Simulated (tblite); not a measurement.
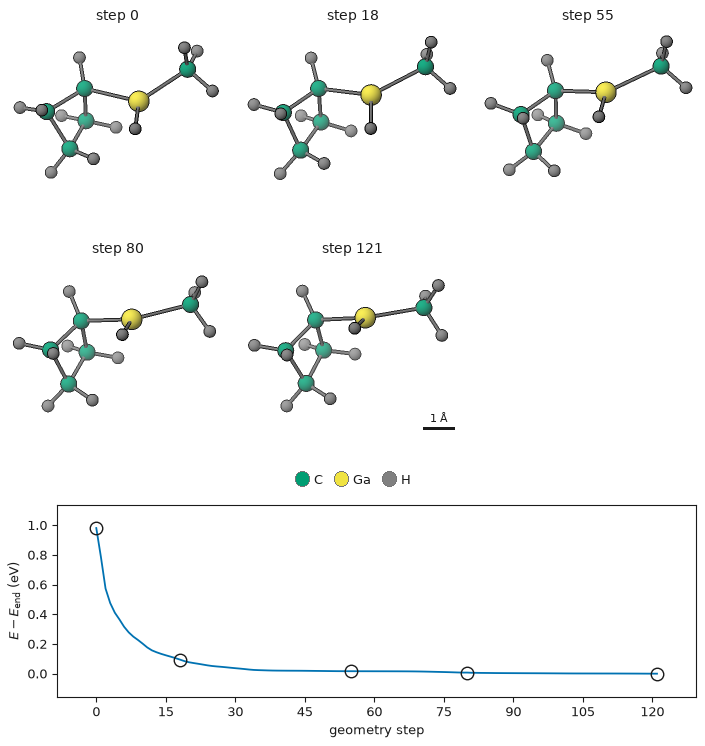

Frames of a relaxation of C$_{5}$H$_{11}$Ga, marked on the history of the run. The picture is a ball-and-stick view, seen from a free direction.

All numbers below come from GFN2-xTB geometry optimisation, gas phase in tblite 0.8.0. 

> Describe the path.

An H atom moves most after the best rigid fit: 1.42 Å. By element the largest moves are H 1.42 Å, Ga 0.72 Å, C 0.27 Å. Some distances before and after: C–Ga 2.902 → 3.283 Å, Ga–H 1.488 → 1.608 Å, C–Ga 1.939 → 2.039 Å, C–Ga 2.022 → 2.063 Å. Bond angles that change, for instance: Ga–C–H 127.3° → 110.5°, Ga–C–C 97.4° → 109.7°, Ga–C–C 119.6° → 107.3°. Among other motions, torsion angles change about C–C by about 20°. The energy falls by 0.981 eV in 121 geometry steps. From step 0 to 18: an H atom moves most (0.43 Å), energy −0.886 eV. From step 18 to 55: an H atom moves most (0.52 Å), energy −0.079 eV. From step 55 to 80: an H atom moves most (0.56 Å), energy −0.009 eV. From step 80 to 121: an H atom moves most (0.25 Å), energy −0.007 eV.

| step | E − E(0), eV |
| --- | --- |
| 0 | 0.0000 |
| 1 | -0.1948 |
| 2 | -0.4077 |
| 3 | -0.5050 |
| 4 | -0.5701 |
| 5 | -0.6158 |
| 6 | -0.6648 |
| 7 | -0.7028 |
| 8 | -0.7315 |
| 9 | -0.7540 |
| 10 | -0.7785 |
| 16 | -0.8661 |
| 22 | -0.9144 |
| 28 | -0.9379 |
| 33 | -0.9532 |
| 39 | -0.9603 |
| 45 | -0.9616 |
| 51 | -0.9637 |
| 57 | -0.9645 |
| 63 | -0.9649 |
| 68 | -0.9656 |
| 74 | -0.9692 |
| 80 | -0.9735 |
| 86 | -0.9768 |
| 92 | -0.9778 |
| 98 | -0.9787 |
| 103 | -0.9795 |
| 109 | -0.9798 |
| 115 | -0.9803 |
| 121 | -0.9810 |

The GFN2-xTB geometry optimisation behind this (17 atoms in its input) needed 1.7 s of wall time on one thread of Intel Xeon at 2.7 GHz, with a peak memory of 0.18 GiB. The host was shared with other jobs, which can slow a run.
